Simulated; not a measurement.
**Single-point calculation of GaSb$_{3}$B$_{2}$**

- system: GaSb$_{3}$B$_{2}$ (I-4m2, 6 atoms in the cell)
- method: DFT, r2SCAN, plane waves, PAW

The structure was built on a prototype by a generator; it need not be a known phase. The run did not end well. The geometry comes from this level: r2SCAN.

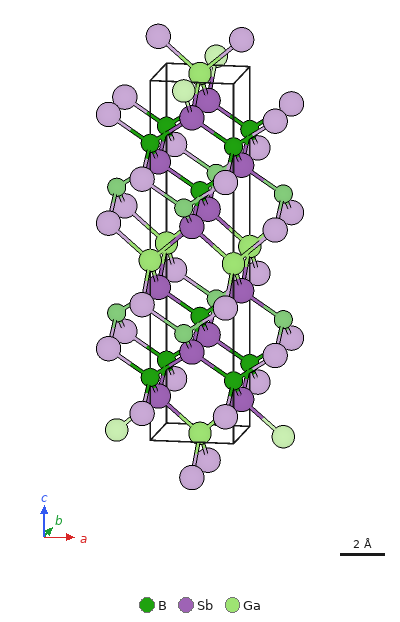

The structure (ball-and-stick view of the cell 2 times as large as that of the calculation, set on its symmetry axes, seen slightly off an axis; neighbours outside the cell are drawn fainter). An atom can appear more than once, as a periodic image. Near neighbours in the periodic cell (some may lie outside the picture): B has 4 Sb at 2.33 Å; Sb has 4 B at 2.33 Å; Sb has 2 B at 2.33 Å and 2 Ga at 2.56 Å; Ga has 4 Sb at 2.56 Å.

**Input file**
```yaml
crystal:
  lattice:
    - [-1.9475146556, 1.9475146556, 8.4393869794]
    - [1.9475146556, -1.9475146556, 8.4393869794]
    - [1.9475146556, 1.9475146556, -8.4393869794]
  atoms:
    - { symbol: B, position: [0.8253875514, 0.8253875514, 0.0] }
    - { symbol: Sb, position: [0.25, 0.75, 0.5] }
    - { symbol: B, position: [0.1746124486, 0.1746124486, 0.0] }
    - { symbol: Sb, position: [0.5988756147, 0.0988756147, 0.5] }
    - { symbol: Ga, position: [0.5, 0.5, 0.0] }
    - { symbol: Sb, position: [0.9011243853, 0.4011243853, 0.5] }
kpoints:
  mp_grid: { grid: [8, 8, 8] }
hamiltonian:
  xc: r2scan
scf:
  occupations: { method: fixed }
dielectric: {}
```

Machine: 4 threads of Arm Neoverse V2, 24 GiB of memory available, shared host.

Command:
```bash
dft run input.yaml --threads 4 --pin off --max-ram 6451MiB --backend cpu --events-out ev --progress --plain --runs-dir out
```

**Output**
```
Engine: dft, aarch64-unknown-linux-gnu
Pseudopotentials: kind: paw
Pseudopotential: B, paw, valence charge 3, recommended cutoff 500 eV (meta_gga), B.paw
Pseudopotential: Sb, paw, valence charge 15, recommended cutoff 500 eV (meta_gga), Sb.paw
Pseudopotential: Ga, paw, valence charge 13, recommended cutoff 500 eV (meta_gga), Ga.paw
Functional definition: r2SCAN
  parameter k0 = 0.174
  parameter k1 = 0.065
  parameter a1 = 4.9479
  exchange = r2scan_x(k0 = k0, k1 = k1, a1 = a1)
  correlation = r2scan_c
Crystal: 6 atoms, lattice volume = 128.036 Å³
Basis set: ecut = 500 eV, 3231 PW (Γ), exchange–correlation on 288×288×288 points (64 copies of the dense FFT grid, shifted against one another)
Bands: 39, of which v1, the nominal top of the filled ones, is band 32 counted from 1 (31 counted from 0)
Symmetry: 8 space group operations
k-points: 150 of 512 (irreducible under 2 space group operations, time reversal used)
Non-local potential: B, projectors of the file, l = 0: 2, l = 1: 2, l = 2: 1
Non-local potential: Sb, projectors of the file, l = 0: 2, l = 1: 2, l = 2: 2, l = 3: 2
Non-local potential: Ga, projectors of the file, l = 0: 2, l = 1: 2, l = 2: 3, l = 3: 1
PAW form: soft (Blöchl's): semilocal exchange-correlation on the pseudo side does not see the compensation charge
PAW frozen core: B, regenerated for the run's functional (the file was generated under x = pbe(κ = 0.804, μ = 0.2195149727645171), c = pbe(β = 0.06672455060314922))
PAW frozen core: Sb, regenerated for the run's functional (the file was generated under x = pbe(κ = 0.804, μ = 0.2195149727645171), c = pbe(β = 0.06672455060314922))
PAW frozen core: Ga, regenerated for the run's functional (the file was generated under x = pbe(κ = 0.804, μ = 0.2195149727645171), c = pbe(β = 0.06672455060314922))
PAW one-centre angular grid: B, 302 points (default); XC on 160 Gauss nodes
PAW one-centre angular grid: Sb, 590 points (default); XC on 160 Gauss nodes
PAW one-centre angular grid: Ga, 590 points (default); XC on 160 Gauss nodes
Initial density: superposition of atomic densities (neutral atoms: chi_scale 0, normalization atom), corrected by the library's trained network
Initial wavefunctions: pseudopotential atomic-orbital guess
Functional: x = r2scan, c = r2scan; τ floored in thin density (d = 2e-4 eV/Å³)
SCF iter   1: F=—  HF=-23599.167285 eV  |F-HF|=—  |Δ(HF+E_count)|=         —  Δρ=7.75e-3  dr2=9.95e-2  dr2_τ=1.22e-1  ethr=1.77e-3  ⟨swp⟩=4.7  Hψ=20143  notcnv=0  defer=716
preconditioner: auto → Resta (q_TF=auto, 2.431 Å⁻¹)  ε∞=3.5  [insulator: Δε(μ)=0.361 eV  Ē_g=12.061 eV  n_scr=34 (ndim 8)  ℏωp=19.1 eV  f_vac=0.018  ε∞_Penn≈3.5]
SCF iter   2: F=—  HF=-23599.203034 eV  |F-HF|=—  |Δ(HF+E_count)|=   3.57e-2  Δρ=2.53e-3  dr2=6.30e-3  dr2_τ=3.34e-4  ethr=1.55e-4  ⟨swp⟩=2.6  Hψ=10070  notcnv=0  defer=749
SCF iter   3: F=—  HF=-23599.201963 eV  |F-HF|=—  |Δ(HF+E_count)|=   1.07e-3  Δρ=1.66e-3  dr2=2.13e-3  dr2_τ=3.84e-5  ethr=9.85e-6  ⟨swp⟩=2.2  Hψ=8415  notcnv=0  defer=750
SCF iter   4: F=—  HF=-23599.201952 eV  |F-HF|=—  |Δ(HF+E_count)|=   1.07e-5  Δρ=4.19e-4  dr2=1.76e-4  dr2_τ=4.27e-6  ethr=3.33e-6  ⟨swp⟩=2.0  Hψ=8390  notcnv=0  defer=750
SCF iter   5: F=—  HF=-23599.201981 eV  |F-HF|=—  |Δ(HF+E_count)|=   2.87e-5  Δρ=1.03e-4  dr2=1.99e-5  dr2_τ=3.18e-7  ethr=2.75e-7  ⟨swp⟩=2.2  Hψ=8046  notcnv=0  defer=724
SCF iter   6: F=—  HF=-23599.201987 eV  |F-HF|=—  |Δ(HF+E_count)|=   5.94e-6  Δρ=3.23e-5  dr2=1.88e-6  dr2_τ=4.61e-8  ethr=3.11e-8  ⟨swp⟩=2.0  Hψ=7859  notcnv=0  defer=362
SCF iter   7: F=—  HF=-23599.202044 eV  |F-HF|=—  |Δ(HF+E_count)|=   5.71e-5  Δρ=6.87e-6  dr2=6.79e-8  dr2_τ=3.71e-9  ethr=2.94e-9  ⟨swp⟩=2.8  Hψ=9314  notcnv=0  defer=320
SCF iter   8: F=—  HF=-23599.202044 eV  |F-HF|=—  |Δ(HF+E_count)|=   1.11e-8  Δρ=2.27e-6  dr2=7.74e-9  dr2_τ=3.35e-10  ethr=1.06e-10  ⟨swp⟩=2.0  Hψ=10340  notcnv=0  defer=320
SCF iter   9: F=—  HF=-23599.202044 eV  |F-HF|=—  |Δ(HF+E_count)|=  3.64e-10  Δρ=5.08e-7  dr2=3.67e-10  dr2_τ=5.61e-12  ethr=1.21e-11  ⟨swp⟩=2.0  Hψ=10340  notcnv=0  defer=320
SCF iter  10: F=-23599.202044 eV  HF=-23599.202044 eV  |F-HF|=1.46e-11  |Δ(HF+E_count)|=  4.00e-11  Δρ=1.50e-7  dr2=3.29e-11  dr2_τ=4.24e-13  ethr=1.00e-12  ⟨swp⟩=10.6  Hψ=25646  notcnv=0
SCF 1 converged in 10 iterations: F = -23599.202044 eV  dr2 = 3.29e-11
  greatest PAW one-centre occupation: 0.993 electrons in one spin orbital (limit 2), on the Sb atom at site 1 (counted from 0), in its partial waves of l = 2
```

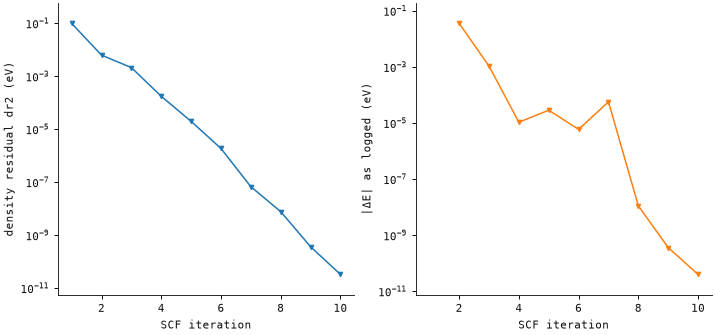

Convergence of the self-consistent field: density residual dr2 and size of the energy change against the SCF iteration. The run ended after 10 iterations.

```
NSCF: frozen V_eff on 150 k-points
NSCF: frozen V_eff on 85 k-points
DFPT response loops at Γ: preconditioner auto → Resta (q_TF=auto, 2.431 Å⁻¹)  ε∞=12.5 (no band partly filled); β = 1.00, the filter's whole step (`scf.mixing.beta` (0.50) is not read by the response loops at its default; to damp them type it under 1.00, their step now; it binds the ground state too); Broyden in place of MSR1
```

**What the run reported**

```json
{"quantity": "outcome", "value": "stopped at the time limit"}
{"quantity": "space group (tolerance 0.01 Å)", "value": "I-4m2 (119)"}
{"quantity": "wall time", "value": "4.6 min (CPU time 18 min)"}
{"quantity": "peak memory", "value": "5.7 GiB"}
```

**Diagnosis**

The run was cut off by its time limit, so the output is incomplete.
